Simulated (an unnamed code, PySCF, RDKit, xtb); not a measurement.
# CH5AlBO+: a search for the lowest isomer, part 2 of 3

Task: start from the formula CH5AlBO+ (charge +1), draw up candidate structures, narrow them down in stages, and characterise the one that lies lowest at 298.15 K.

xtb, the unnamed code and PySCF; isolated molecules. The steps go on from the part before.

## 7. Ranking at PBE0-D3(BJ)/def2-SVP

```csv
label,spin,r2SCAN-D4/def2-SVP (kcal/mol),"PBE0-D3(BJ)/def2-SVP, relaxed (kcal/mol)",time
c750a,singlet,0.0,0.0,6 s
c111ar,singlet,10.9,12.8,11 s
c039a,singlet,21.3,21.5,6.3 s
```

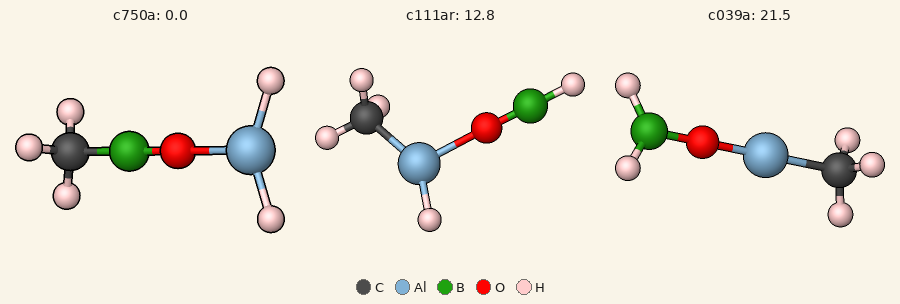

The relaxed structures, with energies at PBE0-D3(BJ)/def2-SVP in kcal/mol.

## 8. Vibrations and thermal terms

The lowest few in one piece go on as finalists. Harmonic vibrations at PBE0-D3(BJ)/def2-SVP test each finalist and give the zero-point energy and the thermal terms. The first, c750a:

Input file input.yaml:

```yaml
crystal:
  periodic: [false, false, false]
  atoms:
    - {symbol: C, position_ang: [2.676390, -0.059609, -0.831150]}
    - {symbol: Al, position_ang: [-1.561341, -1.265298, 0.425548]}
    - {symbol: B, position_ang: [1.288964, -0.455621, -0.420663]}
    - {symbol: O, position_ang: [0.147279, -0.780287, -0.082831]}
    - {symbol: H, position_ang: [2.637265, 0.832259, -1.479043]}
    - {symbol: H, position_ang: [3.282573, 0.174641, 0.059894]}
    - {symbol: H, position_ang: [3.157300, -0.882239, -1.386258]}
    - {symbol: H, position_ang: [-1.968980, -0.443706, 1.687740]}
    - {symbol: H, position_ang: [-2.095361, -2.353929, -0.556258]}
basis:
  gaussian: {orbitals: def2-SVP}
total_charge: 1
hamiltonian: {xc: {name: PBE0}, dispersion: d3bj}
scf: {lower_state_search: off}
phonons: {}
```

Started as:

```sh
$ dft run input.yaml --threads 2 --pin off --max-ram 4350MiB --events-out events.jsonl --progress --plain --runs-dir runs
```

The log of the run, shortened:

```text
Warning: RAYON_NUM_THREADS=2 ignored (pool sized by the plan → 2); use --threads N
Functional definition: PBE0
  name "PBE0"
[...]
909 factors; integrals over basis functions are off by at most 2.8e-4 eV
[...]
mean field -10421.37889691 eV, -382.9786105971 hartree, gradient 2.9e-6 eV, S^2 0.000000; 0 other end points of the search recorded, 0 dependent functions left out
[...]
Atom 7 at    -1.968980    -0.443706     1.687740 Å, force    -0.000232    -0.000208     0.000046 eV/Å
Atom 8 at    -2.095361    -2.353929    -0.556258 Å, force     0.000249    -0.000085    -0.000118 eV/Å
Dipole moment:     0.325739     0.093417    -0.096804 e Å
Vibrations: 6.56 97.66 109.08 362.71 374.07 439.05 535.50 600.02 717.38 869.34 870.40 915.53 1304.79 1381.31 1381.97 1960.90 2039.79 2094.37 3054.76 3162.81 3164.81 cm⁻¹, zero-point energy 1.577253 eV
Checks for a lower state left out: stability, starts, cluster_reference, orbital_swaps, neighbouring_geometries, increment
```

It took 36 s on 2 threads of Intel Xeon Platinum 8559C (Emerald Rapids), shared host.

## 9. Zero-point energy and free-energy terms

At 298.15 K and 1 atm, ideal gas, rigid rotor and harmonic oscillator:

```csv
label,SMILES,spin,point group,lowest mode (cm⁻¹),zero-point (kcal/mol),G − E (kcal/mol)
c750a,C[B+][O][AlH2],singlet,C1,6,36.4,16.2
c111ar,[BH+][O][AlH][CH3],singlet,Cs,55,36.9,17.9
c039a,B[O][Al+][CH3],singlet,C1,5i,38.4,19.9
```

Chiral structures get −RT ln 2 for their mirror image.

c039a keeps an imaginary mode, a small one that points to a nearly free motion; the harmonic terms are rough for it.

## 10. Last filter: a higher level

Each finalist gets a single point at CCSD(T)/def2-TZVP.

c750a, CCSD(T)/def2-TZVP:

Changes to input.yaml since step 8:

```diff
@@ -13,6 +13,7 @@
 basis:
-  gaussian: {orbitals: def2-SVP}
+  gaussian:
+    orbitals: def2-TZVP
 total_charge: 1
-hamiltonian: {xc: {name: PBE0}, dispersion: d3bj}
-scf: {lower_state_search: off}
-phonons: {}
+correlation:
+  method: ccsd_t
+  frozen_orbitals: {O: 1, Al: 5, B: 1, C: 1, H: 0}
```

Started as:

```sh
$ dft run input.yaml --threads 2 --pin off --max-ram 4350MiB --events-out events.jsonl --progress --plain --runs-dir runs
```

The log of the run, shortened:

```text
Warning: RAYON_NUM_THREADS=2 ignored (pool sized by the plan → 2); use --threads N
Functional definition: HF
  name "HF"
[...]
1073 factors; integrals over basis functions are off by at most 1.0e-3 eV
[...]
mean field -10399.58512212 eV, -382.1777041461 hartree, gradient 3.3e-6 eV, S^2 0.000000; 0 other end points of the search recorded, 0 dependent functions left out
8 core orbitals not correlated: weight in the atoms' cores, before any rotation towards them, 1.000 or more for the frozen orbitals, at most 0.000 for the correlated occupied ones
reference -10399.58512212 eV, -382.1777041461 hartree; 10, 10 occupied and 142, 142 virtual orbitals, 1073 factors
second order -14.65888827 eV of doubles, -0.00000000 eV of singles
cycle   1  -15.10956439 eV  change   -4.5e-1 eV  update   9.5e-2
[...]
cycle   9  -15.62644187 eV  change   -9.6e-6 eV  update   1.1e-5
perturbative correction -0.55751949 eV, -0.0204884632 hartree
Total energy: -10415.76908348 eV, -382.7724537562 hartree
```

Run time: 11 s. Hardware: 2 threads of Intel Xeon Platinum 8559C (Emerald Rapids), shared host; peak memory 1.2 GiB.

## 11. c111ar at CCSD(T)/def2-TZVP

Input file input.yaml:

```yaml
crystal:
  periodic: [false, false, false]
  atoms:
    - {symbol: C, position_ang: [1.120990, -1.694825, -1.886152]}
    - {symbol: Al, position_ang: [-0.198142, -1.494199, -0.515882]}
    - {symbol: B, position_ang: [0.725061, 0.616861, 1.584629]}
    - {symbol: O, position_ang: [0.380268, -0.206834, 0.753704]}
    - {symbol: H, position_ang: [1.061868, 1.416733, 2.390058]}
    - {symbol: H, position_ang: [-1.593594, -1.969145, -0.001058]}
    - {symbol: H, position_ang: [1.302675, -0.742567, -2.412368]}
    - {symbol: H, position_ang: [0.803119, -2.437848, -2.634396]}
    - {symbol: H, position_ang: [2.086628, -2.027482, -1.469498]}
basis:
  gaussian: {orbitals: def2-TZVP}
total_charge: 1
correlation: {method: ccsd_t, frozen_orbitals: {O: 1, Al: 5, B: 1, C: 1, H: 0}}
```

Started as:

```sh
$ dft run input.yaml --threads 2 --pin off --max-ram 4350MiB --events-out events.jsonl --progress --plain --runs-dir runs
```

The log of the run, shortened:

```text
Warning: RAYON_NUM_THREADS=2 ignored (pool sized by the plan → 2); use --threads N
[... 2 set-up lines as earlier in the session ...]
[...]
1077 factors; integrals over basis functions are off by at most 1.0e-3 eV
[...]
mean field -10399.02864394 eV, -382.1572539498 hartree, gradient 1.3e-6 eV, S^2 0.000000; 0 other end points of the search recorded, 0 dependent functions left out
8 core orbitals not correlated: weight in the atoms' cores, before any rotation towards them, 1.000 or more for the frozen orbitals, at most 0.000 for the correlated occupied ones
reference -10399.02864394 eV, -382.1572539498 hartree; 10, 10 occupied and 142, 142 virtual orbitals, 1077 factors
second order -14.79729267 eV of doubles, -0.00000000 eV of singles
cycle   1  -15.20081386 eV  change   -4.0e-1 eV  update   9.7e-2
[...]
cycle   9  -15.72637870 eV  change   -9.4e-6 eV  update   1.4e-5
perturbative correction -0.57489946 eV, -0.0211271655 hartree
Total energy: -10415.32992209 eV, -382.7563148727 hartree
```

Run time: 11 s. Hardware: 2 threads of Intel Xeon Platinum 8559C (Emerald Rapids), shared host; peak memory 1.2 GiB.

## 12. Free energies and the winner

Energies in kcal/mol from c750a; G adds the thermal terms to the CCSD(T)/def2-TZVP energy. The columns left of the relaxed level are at the tight-binding geometries, except for labels with r, relaxed at the screening level.

```csv
label,SMILES,spin,r2SCAN-D4/def2-SVP,PBE0-D3(BJ)/def2-SVP,HF/def2-TZVP,MP2/def2-TZVP,CCSD(T)/def2-TZVP,G,share at equilibrium,T1
c750a,C[B+][O][AlH2],singlet,0.0,0.0,0.0,0.0,0.0,0.0,100.0 %,0.014
c111ar,[BH+][O][AlH][CH3],singlet,10.9,12.8,12.8,9.6,10.1,11.8,< 0.1 %,0.014
c039a,B[O][Al+][CH3],singlet,21.3,21.5,21.6,16.4,17.6,21.3,< 0.1 %,0.013
```

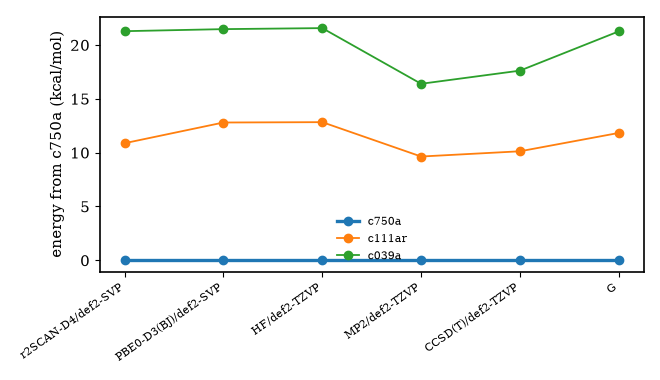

The finalists at each level, measured from c750a.

Lowest found: c750a, `C[B+][O][AlH2]`, a singlet of point group C1. Bond lengths: C1–B3 1.500 Å, Al2–O4 1.847 Å, B3–O4 1.234 Å, C1–H5 1.103 Å, C1–H6 1.103 Å, C1–H7 1.103 Å, Al2–H8 1.560 Å, Al2–H9 1.560 Å. Some angles: C1–B3–O4 179.9°, Al2–O4–B3 179.9°, B3–C1–H5 110.0°, B3–C1–H6 110.1°, B3–C1–H7 110.1°, O4–Al2–H8 109.0°, O4–Al2–H9 109.1°, H5–C1–H6 108.8°, H5–C1–H7 108.8°, H6–C1–H7 109.0°.

```xyz
9

C     2.6764   -0.0596   -0.8312
Al   -1.5613   -1.2653    0.4255
B     1.2890   -0.4556   -0.4207
O     0.1473   -0.7803   -0.0828
H     2.6373    0.8323   -1.4790
H     3.2826    0.1746    0.0599
H     3.1573   -0.8822   -1.3863
H    -1.9690   -0.4437    1.6877
H    -2.0954   -2.3539   -0.5563
```

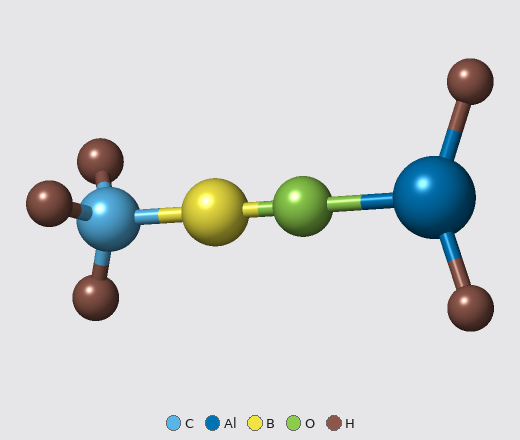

The lowest structure found, seen from a chosen angle (carbon blue, aluminium blue, boron yellow, oxygen green, hydrogen brown).

## 13. Density, orbitals and dipole (PBE0/def2-TZVPD)

Input file input.yaml:

```yaml
basis:
  gaussian: {orbitals: def2-TZVPD}
crystal:
  periodic: [false, false, false]
  atoms:
    - {symbol: C, position_ang: [2.676390, -0.059609, -0.831150]}
    - {symbol: Al, position_ang: [-1.561341, -1.265298, 0.425548]}
    - {symbol: B, position_ang: [1.288964, -0.455621, -0.420663]}
    - {symbol: O, position_ang: [0.147279, -0.780287, -0.082831]}
    - {symbol: H, position_ang: [2.637265, 0.832259, -1.479043]}
    - {symbol: H, position_ang: [3.282573, 0.174641, 0.059894]}
    - {symbol: H, position_ang: [3.157300, -0.882239, -1.386258]}
    - {symbol: H, position_ang: [-1.968980, -0.443706, 1.687740]}
    - {symbol: H, position_ang: [-2.095361, -2.353929, -0.556258]}
total_charge: 1
magnetization: {spin_polarized: false}
hamiltonian: {xc: {name: PBE0}}
output: {forces: true, orbitals: {seedname: orbitals}}
```

Started as:

```sh
$ dft run input.yaml --threads 2 --pin off --max-ram 4350MiB --events-out events.jsonl --progress --plain --runs-dir runs
```

The log of the run, shortened:

```text
Warning: RAYON_NUM_THREADS=2 ignored (pool sized by the plan → 2); use --threads N
[... 2 set-up lines as earlier in the session ...]
[...]
1072 factors; their error is unknown
[...]
mean field -10427.99014194 eV, -383.2215693707 hartree, gradient 5.3e-5 eV, S^2 0.000000; 0 other end points of the search recorded, 0 dependent functions left out
[...]
reference -10427.99017969 eV, -383.2215707580 hartree; 18, 18 occupied and 184, 184 virtual orbitals, 1072 factors
[...]
Atom 4 at     2.637265     0.832259    -1.479043 Å, force     0.016772    -0.217769     0.157222 eV/Å
Atom 5 at     3.282573     0.174641     0.059894 Å, force    -0.142581    -0.056025    -0.222674 eV/Å
Atom 6 at     3.157300    -0.882239    -1.386258 Å, force    -0.111799     0.205556     0.135087 eV/Å
Atom 7 at    -1.968980    -0.443706     1.687740 Å, force     0.002060    -0.028746    -0.036204 eV/Å
Atom 8 at    -2.095361    -2.353929    -0.556258 Å, force     0.006469     0.030881     0.033538 eV/Å
Dipole moment:     0.348272     0.099631    -0.103413 e Å
```

It took 6 s on 2 threads of Intel Xeon Platinum 8559C (Emerald Rapids), shared host.

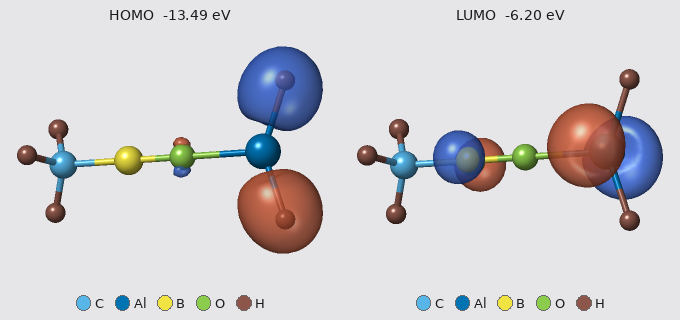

Frontier orbitals of this run, surfaces at ±0.2 Å^-3/2.

## 14. Frequencies after a tight-binding relaxation (GFN2-xTB)

Input file start.xyz:

```xyz
9
c750a
C      2.676390    -0.059609    -0.831150
Al    -1.561341    -1.265298     0.425548
B      1.288964    -0.455621    -0.420663
O      0.147279    -0.780287    -0.082831
H      2.637265     0.832259    -1.479043
H      3.282573     0.174641     0.059894
H      3.157300    -0.882239    -1.386258
H     -1.968980    -0.443706     1.687740
H     -2.095361    -2.353929    -0.556258
```

Started as:

```sh
$ xtb start.xyz --gfn 2 --ohess tight --chrg 1
```

The log of the run, shortened:

```text
[...]
         ::                     SUMMARY                     ::
         :::::::::::::::::::::::::::::::::::::::::::::::::::::
         :: total energy             -10.723458433349 Eh    ::
         :: gradient norm              0.000098444106 Eh/a0 ::
         :: HOMO-LUMO gap              3.654539147911 eV    ::
         ::.................................................::
         :: SCC energy               -10.857346106773 Eh    ::
         :: -> isotropic ES            0.149344449974 Eh    ::
         :: -> anisotropic ES         -0.006045843623 Eh    ::
         :: -> anisotropic XC         -0.006741843986 Eh    ::
         :: -> dispersion             -0.002907063398 Eh    ::
         :: repulsion energy           0.133887673423 Eh    ::
         :: add. restraining           0.000000000000 Eh    ::
         :: total charge               1.000000000000 e     ::
         :::::::::::::::::::::::::::::::::::::::::::::::::::::
[...]
          | TOTAL ENERGY              -10.723458433349 Eh   |
          | TOTAL ENTHALPY            -10.661086338873 Eh   |
          | TOTAL FREE ENERGY         -10.696824657423 Eh   |
          | GRADIENT NORM               0.000098433771 Eh/α |
[...]
```

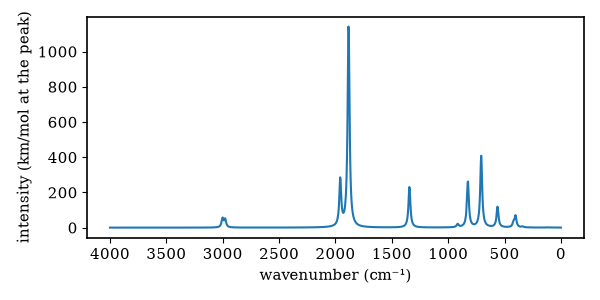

Harmonic infrared spectrum, unscaled, lines broadened by 10 cm⁻¹.

## 15. Electronic excitations (TD-CAM-B3LYP/def2-SVPD)

An in-house driver calls PySCF's response routines at TD-CAM-B3LYP/def2-SVPD; it has no typed input.

The log of the run:

```text
coarse grid: 7984 points
cycle   1  E = -383.0530445273  dE =  4.397e-01  |g| = 6.538e-01  |ddm| = 5.120e+00
cycle   2  E = -382.9696715191  dE =  8.337e-02  |g| = 9.751e-01  |ddm| = 3.101e+00
cycle   3  E = -383.1428887220  dE = -1.732e-01  |g| = 5.900e-02  |ddm| = 9.363e-01
cycle   4  E = -383.1437182230  dE = -8.295e-04  |g| = 2.234e-02  |ddm| = 3.458e-01
cycle   5  E = -383.1438427805  dE = -1.246e-04  |g| = 4.689e-03  |ddm| = 4.915e-02
cycle   6  E = -383.1438486090  dE = -5.829e-06  |g| = 5.645e-04  |ddm| = 3.651e-02
final grid: 72376 points
cycle   7  E = -383.2097072045  dE = -1.819e-05  |g| = 3.345e-03  |ddm| = 5.428e-02
cycle   8  E = -383.2097064567  dE =  7.479e-07  |g| = 4.135e-03  |ddm| = 1.071e-02
cycle   9  E = -383.2097097669  dE = -3.310e-06  |g| = 5.189e-04  |ddm| = 4.654e-03
cycle  10  E = -383.2097098201  dE = -5.323e-08  |g| = 1.953e-04  |ddm| = 8.530e-04
cycle  11  E = -383.2097098278  dE = -7.675e-09  |g| = 1.894e-05  |ddm| = 3.086e-04
cycle  12  E = -383.2097098279  dE = -9.908e-11  |g| = 2.290e-06  |ddm| = 6.134e-05
converged SCF energy = -383.2097098279

Static polarisability (au): isotropic 48.373, principal 39.009 44.551 61.558

Singlet excitations
state   eV       nm        f      main configurations
  1   5.8624    211.5   0.00000   H->L 0.95
  2   7.8306    158.3   0.00075   H->L+2 0.77, H->L+5 0.19
  3   8.1277    152.5   0.06935   H->L+1 0.96
  4   8.1491    152.1   0.00017   H->L+3 0.88
  5   8.5035    145.8   0.19179   H-1->L 0.97
  6   9.1795    135.1   0.58320   H->L+4 0.90
  7   9.3102    133.2   0.00245   H-3->L 0.52, H-3->L+3 0.25, H-5->L 0.09
  8   9.4555    131.1   0.07831   H-2->L 0.42, H-3->L+1 0.23, H-2->L+3 0.19

Triplet excitations (Tamm-Dancoff, eV): 5.3340 6.8900 7.1353
```

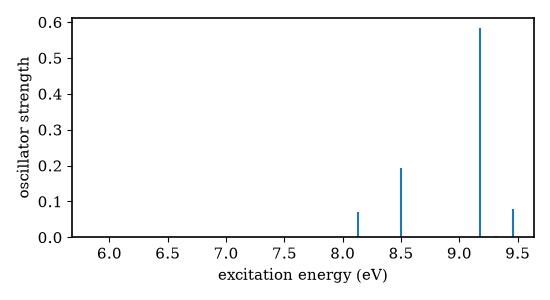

Vertical excitations as sticks.

The roots found:

```csv
excited state,energy (eV),strength
1,5.862,0.0000
2,7.831,0.0008
3,8.128,0.0693
4,8.149,0.0002
5,8.504,0.1918
6,9.180,0.5832
7,9.310,0.0024
8,9.456,0.0783
```

(Continued in part 3 of 3.)
